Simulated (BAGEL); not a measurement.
# GeSiH6 (SMILES [SiH3][GeH3]): B3LYP/6-31G(d) (density fitting with qzvpp-jkfit, spherical functions)

What is the energy change on altering one bond length of GeSiH6 at B3LYP/6-31G* (density fitting with qzvpp-jkfit, spherical functions)? 

Program for the calculation: BAGEL 1.2.2.

2 further runs of the same task are left out: 2 set aside as unsound or not needed.

**1. The structure to begin with**

The species is GeSiH6 (8 atoms), meant as a singlet with charge 0. SMILES: `[SiH3][GeH3]`. Geometry: relaxed at PBE0-D4/def2-TZVP.

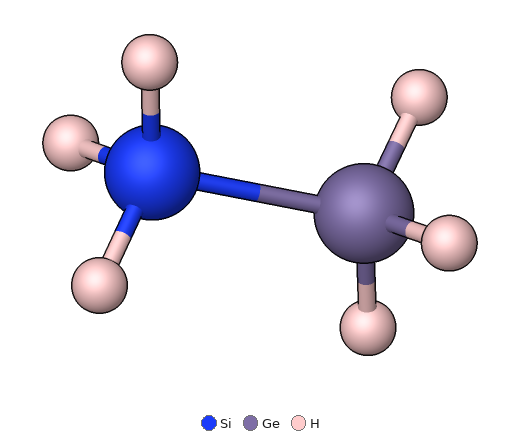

Viewed from a chosen angle; silicon blue, germanium purple, hydrogen pink.

**2. The energy at B3LYP/6-31G(d) (density fitting with qzvpp-jkfit, spherical functions)**

Contents of dft.json:

```json
{ "bagel": [

{
  "title": "molecule",
  "basis": "6-31gs.json",
  "df_basis": "qzvpp-jkfit",
  "angstrom": true,
  "geometry": [
    { "atom": "Si", "xyz": [   -0.516700,    0.386500,   -1.010200 ] },
    { "atom": "Ge", "xyz": [    0.529700,   -0.393800,    0.977400 ] },
    { "atom": "H", "xyz": [   -1.894900,    0.857200,   -0.710900 ] },
    { "atom": "H", "xyz": [   -0.590800,   -0.708400,   -2.013300 ] },
    { "atom": "H", "xyz": [    0.260800,    1.514500,   -1.587400 ] },
    { "atom": "H", "xyz": [    0.619100,    0.733600,    2.019400 ] },
    { "atom": "H", "xyz": [    1.954300,   -0.890500,    0.679100 ] },
    { "atom": "H", "xyz": [   -0.269300,   -1.556200,    1.590100 ] }
  ]
},
{ "title": "ks", "xc_func": "b3lyp" },
{ "title": "print", "file": "orbitals.molden", "orbitals": true }

]}
```

The basis set 6-31G* is read from a file made from the Basis Set Exchange's data (not shown).

The run is started by

```
$ BAGEL_NUM_THREADS=1 BAGEL dft.json > dft.out
```

Standard output:

```text
* using 1 threads per process

  ===============================================================
  ===============================================================

  *** Geometry ***

  { "atom" : "Si", "xyz" : [     -0.976421,      0.730379,     -1.909001 ] },
  { "atom" : "Ge", "xyz" : [      1.000988,     -0.744174,      1.847018 ] },
  { "atom" : "H", "xyz" : [     -3.580842,      1.619873,     -1.343406 ] },
  { "atom" : "H", "xyz" : [     -1.116450,     -1.338682,     -3.804586 ] },
  { "atom" : "H", "xyz" : [      0.492841,      2.861990,     -2.999751 ] },
  { "atom" : "H", "xyz" : [      1.169929,      1.386303,      3.816113 ] },
  { "atom" : "H", "xyz" : [      3.693092,     -1.682801,      1.283313 ] },
  { "atom" : "H", "xyz" : [     -0.508903,     -2.940792,      3.004854 ] },

  Number of auxiliary basis functions:      502

  Since a DF basis is specified, we compute 2- and 3-index integrals:
    o Being stored without compression. Storage requirement is 0.015 GB

  Number of basis functions:       62
  Number of electrons      :       52

    * METHOD: MOLECULE                             0.20

  *** Kohn-Sham DFT ***

    * Removing 12230 points whose weight is below 1.00e-10
    * Grid points: 107018

  === Nuclear Repulsion ===
   172.8483541944

       - DIIS with orbital gradients will be used.

  === KS iteration (b3lyp / 6-31gs.json) ===
      0      -2297.71664196          0.10720102           0.26
      1      -2054.80603704          0.18422995           0.24
      2      -2187.01917429          0.10715715           0.24
      3      -2246.41978518          0.15370059           0.24
      4      -2365.74246599          0.10339922           0.24
      5      -2368.81654401          0.03791338           0.24
      6      -2369.81153774          0.01008382           0.24
      7      -2369.81295360          0.01258631           0.24
      8      -2369.84477806          0.00352238           0.24
      9      -2369.85149196          0.00058539           0.24
     10      -2369.85170797          0.00016119           0.24
     11      -2369.85172342          0.00003320           0.24
     12      -2369.85172417          0.00000163           0.24
     13      -2369.85172417          0.00000090           0.24
     14      -2369.85172417          0.00000016           0.24
     15      -2369.85172417          0.00000003           0.24
     16      -2369.85172417          0.00000001           0.24
     17      -2369.85172417          0.00000000           0.24
    * SCF iteration converged.

    * Permanent dipole moment:
           (    0.016965,    -0.012331,     0.032107) a.u.

    * METHOD: KS                                   4.70

    * METHOD: PRINT                                0.01

  ===============================================================
```

Wall time 5.1 s (1 thread of Arm Neoverse V2, shared host); peak memory 0.37 GiB.

**3. The distorted shape, same level**

Contents of input.json:

```json
{ "bagel": [

{
  "title": "molecule",
  "basis": "6-31gs.json",
  "df_basis": "qzvpp-jkfit",
  "angstrom": true,
  "geometry": [
    { "atom": "Si", "xyz": [   -0.905431,   -0.177473,   -0.721614 ] },
    { "atom": "Ge", "xyz": [    0.140969,   -0.957773,    1.265986 ] },
    { "atom": "H", "xyz": [   -2.283631,    0.293227,   -0.422314 ] },
    { "atom": "H", "xyz": [   -0.979531,   -1.272373,   -1.724714 ] },
    { "atom": "H", "xyz": [    0.260800,    1.514500,   -1.587400 ] },
    { "atom": "H", "xyz": [    0.230369,    0.169627,    2.307986 ] },
    { "atom": "H", "xyz": [    1.565569,   -1.454473,    0.967686 ] },
    { "atom": "H", "xyz": [   -0.658031,   -2.120173,    1.878686 ] }
  ]
},
{ "title": "ks", "xc_func": "b3lyp" },
{ "title": "print", "file": "orbitals.molden", "orbitals": true }

]}
```

The basis set 6-31G* is read from a file made from the Basis Set Exchange's data (not shown).

The run is started by

```
$ BAGEL_NUM_THREADS=1 BAGEL input.json > input.out
```

Standard output:

```text
* using 1 threads per process

  ===============================================================
  ===============================================================

  *** Geometry ***

  { "atom" : "Si", "xyz" : [     -1.711017,     -0.335375,     -1.363653 ] },
  { "atom" : "Ge", "xyz" : [      0.266393,     -1.809929,      2.392367 ] },
  { "atom" : "H", "xyz" : [     -4.315437,      0.554119,     -0.798058 ] },
  { "atom" : "H", "xyz" : [     -1.851045,     -2.404436,     -3.259237 ] },
  { "atom" : "H", "xyz" : [      0.492841,      2.861990,     -2.999751 ] },
  { "atom" : "H", "xyz" : [      0.435334,      0.320549,      4.361461 ] },
  { "atom" : "H", "xyz" : [      2.958497,     -2.748556,      1.828662 ] },
  { "atom" : "H", "xyz" : [     -1.243498,     -4.006546,      3.550202 ] },

  Number of auxiliary basis functions:      502

  Since a DF basis is specified, we compute 2- and 3-index integrals:
    o Being stored without compression. Storage requirement is 0.015 GB

  Number of basis functions:       62
  Number of electrons      :       52

    * METHOD: MOLECULE                             0.21

  *** Kohn-Sham DFT ***

    * Removing 11734 points whose weight is below 1.00e-10
    * Grid points: 107514

  === Nuclear Repulsion ===
   170.2569022182

       - DIIS with orbital gradients will be used.

  === KS iteration (b3lyp / 6-31gs.json) ===
      0      -2298.08892674          0.10667726           0.26
      1      -2058.32522374          0.18648093           0.24
      2      -2188.16416406          0.10689158           0.24
      3      -2246.58760415          0.15462207           0.24
      4      -2365.41487615          0.10054330           0.24
      5      -2368.78849481          0.03377214           0.24
      6      -2369.58598371          0.02617751           0.24
      7      -2369.57599681          0.02966629           0.24
      8      -2369.63886643          0.01517417           0.24
      9      -2369.77572489          0.00287648           0.24
     10      -2369.78046084          0.00086943           0.24
     11      -2369.78088727          0.00021634           0.24
     12      -2369.78091055          0.00003677           0.24
     13      -2369.78091118          0.00001046           0.24
     14      -2369.78091120          0.00000375           0.24
     15      -2369.78091121          0.00000113           0.24
     16      -2369.78091121          0.00000029           0.24
     17      -2369.78091121          0.00000009           0.24
     18      -2369.78091121          0.00000003           0.24
     19      -2369.78091121          0.00000001           0.24
    * SCF iteration converged.

    * Permanent dipole moment:
           (    0.210602,     0.367364,    -0.230572) a.u.

    * METHOD: KS                                   5.13

    * METHOD: PRINT                                0.01

  ===============================================================
```

Wall time 5.7 s (1 thread of Arm Neoverse V2, shared host); peak memory 0.37 GiB.

**4. What came out**

At B3LYP/6-31G* (density fitting with qzvpp-jkfit, spherical functions):

```
                                                          quantity           value
                                         first shape: total energy  -2369.85172 Eh
                                        first shape: dipole moment          0.10 D
                                          first shape: HOMO energy        -7.99 eV
                                          first shape: LUMO energy         0.44 eV
                                        first shape: HOMO–LUMO gap         8.43 eV
                                     distorted shape: total energy  -2369.78091 Eh
                                    distorted shape: dipole moment          1.23 D
                                      distorted shape: HOMO energy        -7.57 eV
                                      distorted shape: LUMO energy        -1.67 eV
                                    distorted shape: HOMO–LUMO gap         5.90 eV
energy change with the Si1–H5 bond stretched from 1.487 to 2.230 Å        1.927 eV
```

What this shows: With the Si1–H5 bond stretched from 1.487 to 2.230 Å the energy rises by 1.93 eV (44 kcal/mol). The first shape isn't relaxed at this level, so the change isn't measured from a minimum.
